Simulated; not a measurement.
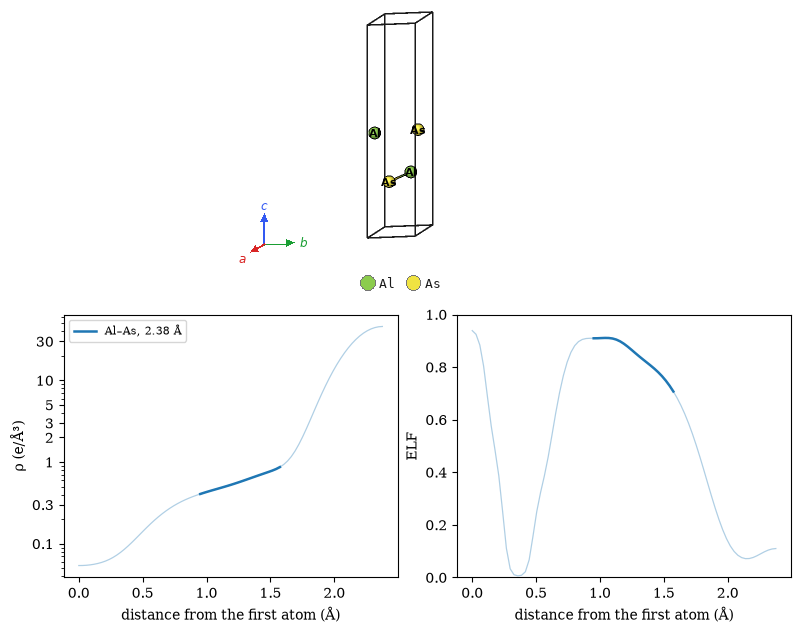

Figure 1: AlAs (slab). Valence electron density and electron localisation function along straight lines between neighbouring atoms. Thin, pale parts lie inside the atomic spheres. The structure is drawn too.

A point of a scan over the structure, not its minimum; PAW files of the earlier set (soft_1).

Theory: DFT PBE+D3(BJ), scalar-relativistic, plane waves, PAW.

In a PAW calculation such maps are meaningful between the atoms, not at the nuclei.

> What kind of bonding do the profiles show?

Al–As (2.38 Å): ρ is about 0.53 e/Å³ halfway; the ELF peaks at about 0.90 between the atoms: localised, covalent bonding.

Cost: the PBE+D3(BJ) single point behind this (4 atoms in its input) took 19 s of wall time on one thread of Arm Neoverse V2, with a peak memory of 0.43 GiB. The host was shared, and the program was a development build.
